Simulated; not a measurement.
# Mo(110) / 4.5 Å vacuum / Mo(110): how long must the leads be?

A convergence test of lead length for Mo(110) / 4.5 Å vacuum / Mo(110).

Program: an electronic-structure code. Level of theory: plane-wave DFT, PBE, PAW files; density and current solved under bias between two reservoirs (Landauer), atoms on ideal sites. Results are calculated unless marked as measured.

## Step 1: Starting point

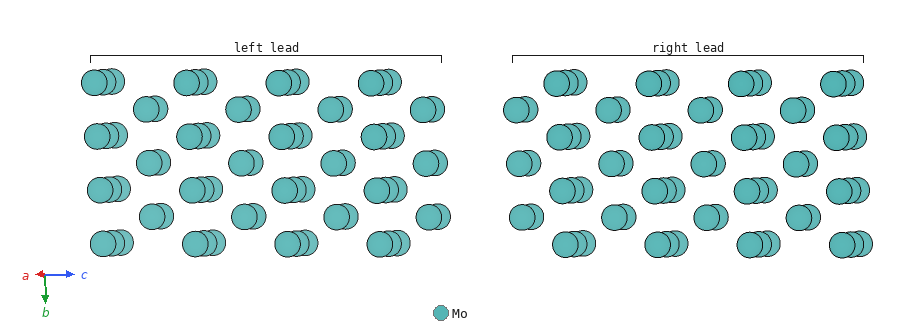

Start, viewed from the side, with the c axis across the page; molybdenum teal. 2×3×1 cells are drawn. Some periodic images of atoms are drawn too.

The cell holds 16 atoms: 16 Mo. Its edges and angles: a = 2.725 Å, b = 2.725 Å, c = 49.654 Å, α = 90.0°, β = 90.0°, γ = 109.5°. It derives from Mo. Regions: left lead, 8 atoms (8 Mo); right lead, 8 atoms (8 Mo). Vacuum lies along c.

## Step 2: Leads of 15.6 Å

The density is solved on a 8×8 mesh with one point along the slab's normal, since vacuum closes the cell; the transmission takes a finer 16×16 mesh, because tunnelling weighs small parts of the zone. The current is taken at 300 K, and the energy step of 0.036 eV resolves that Fermi function; the density is filled with the wider smearing of 0.1 eV, which the coarser mesh needs. The outer part of each lead acts as a reservoir. Here each lead spans 15.6 Å between its outer planes; longer leads screen the junction better and cost more bands and plane waves.

Contents of input.yaml:

```yaml
crystal:
  lattice:
    - [1.5735, -2.2252650404, 0.0]
    - [1.5735, 2.2252650404, 0.0]
    - [0.0, 0.0, 49.6537105655]
  atoms:
    - { symbol: Mo, position: [0.0, 0.0, 0.1409763726] }
    - { symbol: Mo, position: [0.5, 0.5, 0.1857920573] }
    - { symbol: Mo, position: [0.0, 0.0, 0.2306077421] }
    - { symbol: Mo, position: [0.5, 0.5, 0.2754234269] }
    - { symbol: Mo, position: [0.0, 0.0, 0.3202391116] }
    - { symbol: Mo, position: [0.5, 0.5, 0.3650547964] }
    - { symbol: Mo, position: [0.0, 0.0, 0.4098704812] }
    - { symbol: Mo, position: [0.5, 0.5, 0.454686166] }
    - { symbol: Mo, position: [0.5, 0.5, 0.545313834] }
    - { symbol: Mo, position: [0.0, 0.0, 0.5901295188] }
    - { symbol: Mo, position: [0.5, 0.5, 0.6349452036] }
    - { symbol: Mo, position: [0.0, 0.0, 0.6797608884] }
    - { symbol: Mo, position: [0.5, 0.5, 0.7245765731] }
    - { symbol: Mo, position: [0.0, 0.0, 0.7693922579] }
    - { symbol: Mo, position: [0.5, 0.5, 0.8142079427] }
    - { symbol: Mo, position: [0.0, 0.0, 0.8590236274] }
kpoints:
  mp_grid: { grid: [8, 8, 1] }
hamiltonian:
  xc: pbe
scf:
  occupations: { method: fermi_dirac, width: 0.1 }
  max_iter: 80
output:
  current_voltage:
    leads: [[3, 5], [11, 13]]
    bias: [0.5]
    kmesh: [16, 16]
    de: 0.036
    electrode_ends: [7, 8]
  write_potential: true
  write_density: true
  volumetric_format: npy
```

Command:

```
dft run input.yaml --threads 4 --pin off --max-ram 15360MiB --backend cpu --events-out ev --progress --plain --runs-dir out
```

Numbers of over 12 decimals in the logs are rounded to 6 here.

The log of the run:

```text
Engine: dft, aarch64-unknown-linux-gnu
Pseudopotentials: kind: paw
Pseudopotential: Mo, paw, valence charge 14, recommended cutoff 420 eV (normal), Mo.paw
Functional definition: PBE
  parameter kappa = 0.804
  parameter beta = 0.066725
  exchange = pbe_x(kappa = kappa, mu = beta*pi^2/3)
  correlation = pbe_c(beta = beta)
Crystal: 16 atoms, lattice volume = 347.720 Å³
Basis set: ecut = 420 eV, 6931 PW (Γ)
Bands: 135, of which v1, the nominal top of the filled ones, is band 112 counted from 1 (111 counted from 0)
Symmetry: 8 space group operations
Space group: Cmmm (ITA 65), of the structure as read, at distance tolerance 7.0e-5 Å
k-points: 21 of 64
Non-local potential: Mo, projectors of the file, l = 0: 3, l = 1: 2, l = 2: 2, l = 3: 1
PAW form: soft (Blöchl's): semilocal exchange-correlation on the pseudo side does not see the compensation charge
PAW one-centre angular grid: Mo, 590 points (default); XC on 64 Gauss nodes
Initial density: superposition of atomic densities (neutral atoms: chi_scale 0, normalization atom), corrected by the library's trained network
Initial wavefunctions: pseudopotential atomic-orbital guess
Functional: x = pbe(κ = 0.804, μ = 0.219515), c = pbe(β = 0.066725)
SCF iter   1: F=—  HF=-79291.672415 eV  |F-HF|=—  |Δ(HF+E_count)|=         —  Δρ=4.33e-3  dr2=6.74e-1  ethr=1.77e-3  ⟨swp⟩=8.3  Hψ=12766  notcnv=0  defer=1
preconditioner: auto → LDOS  [metal: Δε(μ)=0.009 eV  Ē_g=4.103 eV  σ=0.100 eV  W_gap=0.02  n_scr=84 (ndim 8)  ℏωp=19.5 eV  f_vac=0.230  D(μ)=12.94/eV (n_scr^D=92)  β→1.0]
SCF iter   2: F=—  HF=-79291.662432 eV  |F-HF|=—  |Δ(HF+E_count)|=   9.98e-3  Δρ=1.58e-3  dr2=2.59e-2  ethr=3.01e-4  ⟨swp⟩=1.3  Hψ=3428  notcnv=0
SCF iter   3: F=—  HF=-79291.659825 eV  |F-HF|=—  |Δ(HF+E_count)|=   2.61e-3  Δρ=5.21e-4  dr2=2.79e-3  ethr=1.16e-5  ⟨swp⟩=2.6  Hψ=4787  notcnv=0
SCF iter   4: F=—  HF=-79291.659546 eV  |F-HF|=—  |Δ(HF+E_count)|=   2.79e-4  Δρ=1.22e-4  dr2=1.29e-4  ethr=1.24e-6  ⟨swp⟩=2.5  Hψ=4249  notcnv=0
SCF iter   5: F=—  HF=-79291.659544 eV  |F-HF|=—  |Δ(HF+E_count)|=   2.34e-6  Δρ=5.07e-5  dr2=2.79e-5  ethr=5.75e-8  ⟨swp⟩=3.1  Hψ=5168  notcnv=0
SCF iter   6: F=—  HF=-79291.659786 eV  |F-HF|=—  |Δ(HF+E_count)|=   2.42e-4  Δρ=2.12e-5  dr2=5.35e-6  ethr=1.25e-8  ⟨swp⟩=2.0  Hψ=4010  notcnv=0
SCF iter   7: F=—  HF=-79291.659786 eV  |F-HF|=—  |Δ(HF+E_count)|=   1.52e-7  Δρ=7.30e-6  dr2=6.53e-7  ethr=2.39e-9  ⟨swp⟩=2.3  Hψ=4061  notcnv=0
SCF iter   8: F=-79291.659786 eV  HF=-79291.659786 eV  |F-HF|=4.30e-8  |Δ(HF+E_count)|=   3.50e-8  Δρ=2.57e-6  dr2=7.55e-8  ethr=4.46e-11  ⟨swp⟩=8.6  Hψ=8511  notcnv=0
SCF 1 converged in 8 iterations: F = -79291.659786 eV  dr2 = 7.55e-8
  greatest PAW one-centre occupation: 0.998 electrons in one spin orbital (limit 2), on the Mo atom at site 15 (counted from 0), in its partial waves of l = 0
bias +0 V, iteration  1: dr2 2.48e-2 eV, mean Fermi level 13.9447 eV
bias +0 V, iteration  2: dr2 3.24e-3 eV, mean Fermi level 13.9486 eV
bias +0 V, iteration  3: dr2 4.23e-4 eV, mean Fermi level 13.9486 eV
bias +0 V, iteration  4: dr2 1.19e-5 eV, mean Fermi level 13.9489 eV
bias +0 V, iteration  5: dr2 1.70e-6 eV, mean Fermi level 13.9491 eV
bias +0 V, iteration  6: dr2 1.08e-7 eV, mean Fermi level 13.9492 eV
bias +0 V, iteration  7: dr2 1.47e-8 eV, mean Fermi level 13.9492 eV
bias +0.5 V, iteration  1: dr2 1.11e2 eV, mean Fermi level 13.9172 eV
bias +0.5 V, iteration  2: dr2 2.43e1 eV, mean Fermi level 13.9427 eV
bias +0.5 V, iteration  3: dr2 1.92e-1 eV, mean Fermi level 13.9513 eV
bias +0.5 V, iteration  4: dr2 3.29e-2 eV, mean Fermi level 13.9520 eV
bias +0.5 V, iteration  5: dr2 1.29e-3 eV, mean Fermi level 13.9512 eV
bias +0.5 V, iteration  6: dr2 2.39e-4 eV, mean Fermi level 13.9512 eV
bias +0.5 V, iteration  7: dr2 1.91e-5 eV, mean Fermi level 13.9511 eV
bias +0.5 V, iteration  8: dr2 1.18e-6 eV, mean Fermi level 13.9511 eV
bias +0.5 V, iteration  9: dr2 1.23e-7 eV, mean Fermi level 13.9511 eV
bias +0.5 V, iteration 10: dr2 1.12e-8 eV, mean Fermi level 13.9511 eV
transmission: 247 of 2409 steps passed
transmission: 482 of 2409 steps passed
[...]
transmission: 2409 of 2409 steps passed
WARN: The output density's exchange-correlation potential varies sharply where the density is thin. Do not read a vacuum level from v_tot or v_xc, or from such a field of the output density. On a cell that repeats whose density bears no net charge and no dipole along the vacuum's axis use v_es (v_loc + v_h of the components); under efield.dipole_correction with no amplitude use v_es + v_field, which holds any externa [...]
SCF converged after 8 iterations
Free energy (F): -79291.659786 eV
Harris-Foulkes:  -79291.659786 eV  (|F-HF|=4.30e-8)
Internal energy: -79291.237340 eV  (E = F + TS)
E sigma→0 (E₀):  -79291.448563 eV
Entropy (-TS):   -0.422445 eV (-26.403 meV/atom)
Fermi energy:    13.945299 eV
--- Per-component energies (eV) ---
  E_band       = -2462.094657
  E_kinetic    = 7045.471793
  E_local      = -269859.536086  (includes V_loc(G=0)·N_el)
  E_nonlocal   = 2286.907755
  E_hartree    = 132012.336604
  E_xc         = -2929.965146
  E_vxc        = -3656.146473  (∫ρ·V_xc dr)
  E_paw        = -51220.442313  (= ΣΔE_a)
  E_vpaw       = -2303.553777  (= ΣTr[D̂ρ^β])
  E_aug_tail   = 0.000664  (compensation charges beyond the density's cutoff)
  E_ewald      = 103373.989389
  E_smearing   = -0.422445  (= −TS)
  E_closure    = 0.000000  (closes the sum)
  Σ components = -79291.659786   (vs F -79291.659786, Δ=0.00e0)
--- Band table (eV; the first three rows and the last of 21) ---
  k-point 0: bands = [... 108 lower, 12.9947, 13.1429, 13.1437, 13.3873, 13.7902, 13.8219, 13.8236, 14.2810, ... 19 higher]
  k-point 1: bands = [... 108 lower, 12.9852, 13.1106, 13.1352, 13.3327, 13.5204, 13.6580, 13.6805, 13.8905, ... 19 higher]
  k-point 2: bands = [... 108 lower, 12.4454, 12.6735, 12.6737, 12.9168, 14.1155, 14.4195, 14.4198, 14.6558, ... 19 higher]
  k-point 20: bands = [... 108 lower, 14.7304, 14.8212, 14.9543, 14.9707, 15.1393, 15.2304, 15.2428, 15.2577, ... 19 higher]
--- Current–voltage curve ---
  leads      : [3, 5] from 7.00 to 22.58 and [11, 13] from 27.08 to 42.65 Å, reservoirs outside 16.58 and 33.08
  electrodes : end at 22.58 and 27.08 Å
  density    : 302 bands, filled at a thermal energy of 1.000e-1 eV; current at 300 K
  bias (V)   current (A)   every other point   every other energy   edges, levels   drop (V)   electrons moved   misfit (meV)   iterations
        +0      0.0000e0            0.0000e0             0.0000e0        0.0000e0     +0.000            0.00e0         2832.5   7
      +0.5     6.6457e-6           6.0337e-6            6.6411e-6       2.3269e-8     +0.388           2.42e-3         2872.8   10
  At 0 V the conductance is 1.6036e-5 S, 2.2899e14 S/m².
```

The job ended after 8 min (4 threads of Arm Neoverse V1, shared host; peak memory 4.1 GiB).

In the SCF lines HF is the Harris–Foulkes energy and dr2 the Hartree energy of the density residual, in eV; the loop may stop once dr2 is under the threshold and the program's other checks hold. Hψ counts applications of the Hamiltonian.

The run finished; it serves as a test, and its numbers are not taken as the result.

## Step 3: Leads of 22.2 Å

System of this step: Mo(110) / 4.5 Å vacuum / Mo(110). The cell holds 22 atoms: 22 Mo. Cell: a = 2.725 Å, b = 2.725 Å, c = 63.005 Å, α = 90.0°, β = 90.0°, γ = 109.5°. It derives from Mo. Regions: left lead, 11 atoms (11 Mo); right lead, 11 atoms (11 Mo). Vacuum lies along c.

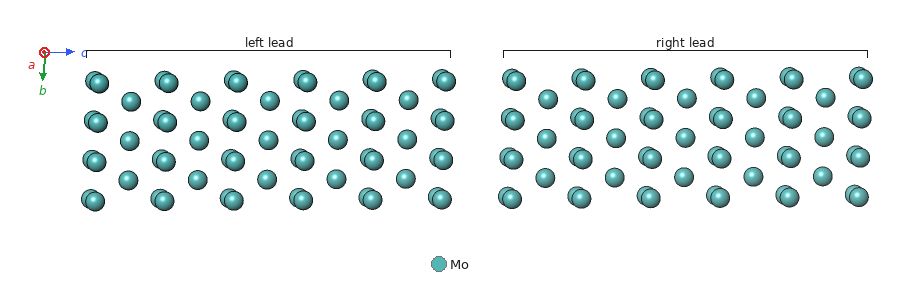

The cell of this step (molybdenum teal). 1×3×1 cells are drawn. Some periodic images of atoms are drawn too.

Contents of input.yaml:

```yaml
crystal:
  lattice:
    - [1.5735, -2.2252650404, 0.0]
    - [1.5735, 2.2252650404, 0.0]
    - [0.0, 0.0, 63.0053008079]
  atoms:
    - { symbol: Mo, position: [0.0, 0.0, 0.111101763] }
    - { symbol: Mo, position: [0.5, 0.5, 0.1464204586] }
    - { symbol: Mo, position: [0.0, 0.0, 0.1817391542] }
    - { symbol: Mo, position: [0.5, 0.5, 0.2170578498] }
    - { symbol: Mo, position: [0.0, 0.0, 0.2523765454] }
    - { symbol: Mo, position: [0.5, 0.5, 0.287695241] }
    - { symbol: Mo, position: [0.0, 0.0, 0.3230139366] }
    - { symbol: Mo, position: [0.5, 0.5, 0.3583326322] }
    - { symbol: Mo, position: [0.0, 0.0, 0.3936513278] }
    - { symbol: Mo, position: [0.5, 0.5, 0.4289700234] }
    - { symbol: Mo, position: [0.0, 0.0, 0.464288719] }
    - { symbol: Mo, position: [0.0, 0.0, 0.535711281] }
    - { symbol: Mo, position: [0.5, 0.5, 0.5710299766] }
    - { symbol: Mo, position: [0.0, 0.0, 0.6063486722] }
    - { symbol: Mo, position: [0.5, 0.5, 0.6416673678] }
    - { symbol: Mo, position: [0.0, 0.0, 0.6769860634] }
    - { symbol: Mo, position: [0.5, 0.5, 0.712304759] }
    - { symbol: Mo, position: [0.0, 0.0, 0.7476234546] }
    - { symbol: Mo, position: [0.5, 0.5, 0.7829421502] }
    - { symbol: Mo, position: [0.0, 0.0, 0.8182608458] }
    - { symbol: Mo, position: [0.5, 0.5, 0.8535795414] }
    - { symbol: Mo, position: [0.0, 0.0, 0.888898237] }
kpoints:
  mp_grid: { grid: [8, 8, 1] }
hamiltonian:
  xc: pbe
scf:
  occupations: { method: fermi_dirac, width: 0.1 }
  max_iter: 80
output:
  current_voltage:
    leads: [[4, 6], [15, 17]]
    bias: [0.5]
    kmesh: [16, 16]
    de: 0.036
    electrode_ends: [10, 11]
  write_potential: true
  write_density: true
  volumetric_format: npy
```

The log of the run:

```text
[...]
Crystal: 22 atoms, lattice volume = 441.220 Å³
Basis set: ecut = 420 eV, 8793 PW (Γ)
Bands: 185, of which v1, the nominal top of the filled ones, is band 154 counted from 1 (153 counted from 0)
Symmetry: 8 space group operations
[...]
k-points: 21 of 64
[...]
SCF iter   1: F=—  HF=-109027.811926 eV  |F-HF|=—  |Δ(HF+E_count)|=         —  Δρ=4.11e-3  dr2=7.51e-1  ethr=1.77e-3  ⟨swp⟩=8.8  Hψ=17635  notcnv=0
[...]
SCF iter   8: F=-109027.800826 eV  HF=-109027.800826 eV  |F-HF|=3.89e-8  |Δ(HF+E_count)|=   1.39e-8  Δρ=2.18e-6  dr2=6.75e-8  ethr=3.25e-11  ⟨swp⟩=10.4  Hψ=12054  notcnv=0
SCF 1 converged in 8 iterations: F = -109027.800826 eV  dr2 = 6.75e-8
[...]
bias +0 V, iteration  1: dr2 1.79e-2 eV, mean Fermi level 15.4661 eV
bias +0 V, iteration  2: dr2 1.07e-3 eV, mean Fermi level 15.4672 eV
bias +0 V, iteration  3: dr2 1.48e-4 eV, mean Fermi level 15.4679 eV
bias +0 V, iteration  4: dr2 2.76e-6 eV, mean Fermi level 15.4681 eV
bias +0 V, iteration  5: dr2 3.21e-7 eV, mean Fermi level 15.4682 eV
bias +0 V, iteration  6: dr2 5.43e-8 eV, mean Fermi level 15.4683 eV
bias +0.5 V, iteration  1: dr2 2.38e2 eV, mean Fermi level 15.4437 eV
bias +0.5 V, iteration  2: dr2 3.53e1 eV, mean Fermi level 15.4659 eV
bias +0.5 V, iteration  3: dr2 1.89e0 eV, mean Fermi level 15.4687 eV
bias +0.5 V, iteration  4: dr2 2.26e-2 eV, mean Fermi level 15.4689 eV
bias +0.5 V, iteration  5: dr2 1.74e-3 eV, mean Fermi level 15.4686 eV
bias +0.5 V, iteration  6: dr2 3.05e-4 eV, mean Fermi level 15.4686 eV
bias +0.5 V, iteration  7: dr2 6.80e-5 eV, mean Fermi level 15.4685 eV
bias +0.5 V, iteration  8: dr2 1.25e-6 eV, mean Fermi level 15.4685 eV
bias +0.5 V, iteration  9: dr2 1.81e-7 eV, mean Fermi level 15.4685 eV
bias +0.5 V, iteration 10: dr2 2.72e-8 eV, mean Fermi level 15.4685 eV
transmission: 296 of 2920 steps passed
transmission: 584 of 2920 steps passed
[...]
transmission: 2920 of 2920 steps passed
[...]
SCF converged after 8 iterations
Free energy (F): -109027.800826 eV
[...]
Internal energy: -109027.246406 eV  (E = F + TS)
E sigma→0 (E₀):  -109027.523616 eV
Entropy (-TS):   -0.554420 eV (-25.201 meV/atom)
Fermi energy:    15.466577 eV
[...]
--- Band table (eV; the first three rows and the last of 21) ---
  k-point 0: bands = [... 150 lower, 14.5837, 14.8077, 14.8084, 14.8877, 15.1975, 15.3264, 15.3277, 15.5664, ... 27 higher]
  k-point 1: bands = [... 150 lower, 14.5842, 14.7042, 14.8314, 14.9097, 14.9550, 15.1177, 15.2316, 15.3465, ... 27 higher]
  k-point 2: bands = [... 150 lower, 13.9803, 14.1972, 14.1972, 14.4417, 15.6385, 15.9415, 15.9416, 16.1732, ... 27 higher]
  k-point 20: bands = [... 150 lower, 16.2674, 16.2694, 16.4452, 16.5260, 16.7132, 16.7243, 16.7364, 16.7436, ... 27 higher]
--- Current–voltage curve ---
[...]
electrodes : end at 29.25 and 33.75 Å
  density    : 355 bands, filled at a thermal energy of 1.000e-1 eV; current at 300 K
[...]
At 0 V the conductance is 1.6224e-5 S, 2.3168e14 S/m².
```

Wall time 12 min (4 threads); peak memory 5.9 GiB; 42 min of CPU time.

This step gave:

* free energy: -109027.8008 eV
* energy at zero smearing: -109027.5236 eV
* Fermi energy: 15.47 eV
* conductance at 0 V: 2.32e14 S/m²
* conductance at 0 V per cell: 0.2094 G₀
* current at 0.5 V: 6.59e-6 A
* voltage drop at 0.5 V: 0.4037 V
* cell area: 7.003 Å²
* I/V at the lowest positive bias, per cell: 0.1701 G₀

Cell area 7.003 Å². Table of current through one cell, I by bias:

```
bias (V)  current through one cell, I (μA)
   0.000                                 0
   0.500                              6.59
```

Curves for up to five of the biases; the window between the two Fermi levels is ±V/2. Table of transmission per spin, zone mean by energy, zero at the mean Fermi level; read off at these points:

```
energy (eV)    0 V  0.5 V
     -0.540      -  0.119
     -0.468      -  0.104
     -0.396      -  0.121
     -0.360      -  0.125
     -0.288  0.147  0.119
     -0.216  0.143  0.120
     -0.144  0.165  0.133
     -0.108  0.206  0.137
     -0.036  0.209  0.147
      0.000  0.205  0.154
      0.036  0.209  0.174
      0.108  0.233  0.211
      0.144  0.240  0.205
      0.216  0.287  0.227
      0.288  0.307  0.266
      0.360      -  0.252
      0.396      -  0.251
      0.468      -  0.264
      0.540      -  0.303
```

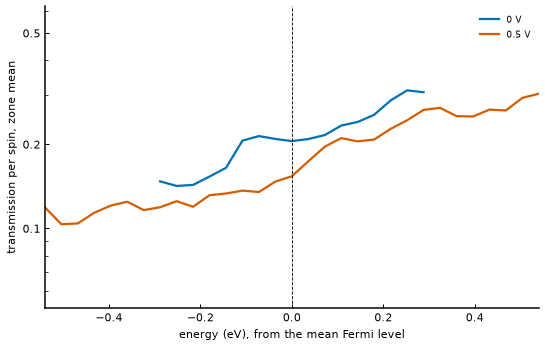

Transmission per spin, zone mean against energy.

Open channels of the leads at 0 V, zone mean against energy, zero at the Fermi level:

```
energy (eV)  channels left  channels right
     -0.288           1.01            1.01
     -0.252          0.961           0.961
     -0.216          0.977           0.977
     -0.180           1.04            1.04
     -0.144           1.02            1.02
     -0.108           1.12            1.12
     -0.072           1.12            1.12
     -0.036           1.10            1.10
      0.000           1.10            1.10
      0.036           1.09            1.09
      0.072           1.07            1.07
      0.108           1.09            1.09
      0.144           1.12            1.12
      0.180           1.12            1.12
      0.216           1.18            1.18
      0.252           1.22            1.22
      0.288           1.32            1.32
```

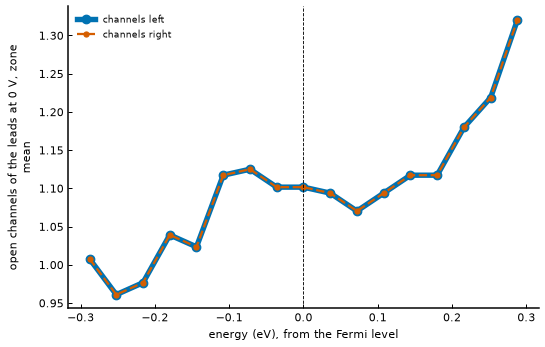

Open channels of the leads at 0 V, zone mean against energy.

The Hartree potential energy less that at 0 V, planar mean, 0.5 V by z:

```
z (Å)  Hartree potential energy less that at 0 V, planar mean, 0.5 V (eV)
    5                                                               0.239
   10                                                               0.249
   15                                                               0.236
   20                                                               0.214
   25                                                               0.189
   30                                                               0.139
   35                                                              -0.154
   40                                                              -0.193
   45                                                              -0.222
   50                                                              -0.243
   55                                                              -0.249
   60                                                              -0.153
```

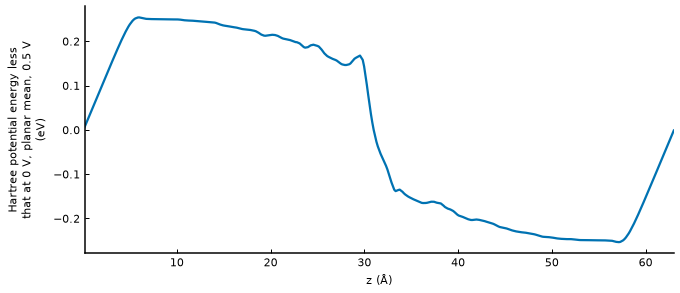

Hartree potential energy less that at 0 V, planar mean, 0.5 V, plotted against z.

The biased cycles converged, and the potential of a lead differs from one period to the next by at most 102 meV, more than the few hundredths of an eV wanted.

(Part 1 of 2 ends here.)

[Logs are printed without paths, hosts, clocks, repeated set-up lines and the standing remarks that a program may print on its own settings, such as how far it seeks lower states.]

[Hosts, paths, dates, database ids (printed as entryN), source tags and the programs' standing remarks are cut or masked in the printed files.]
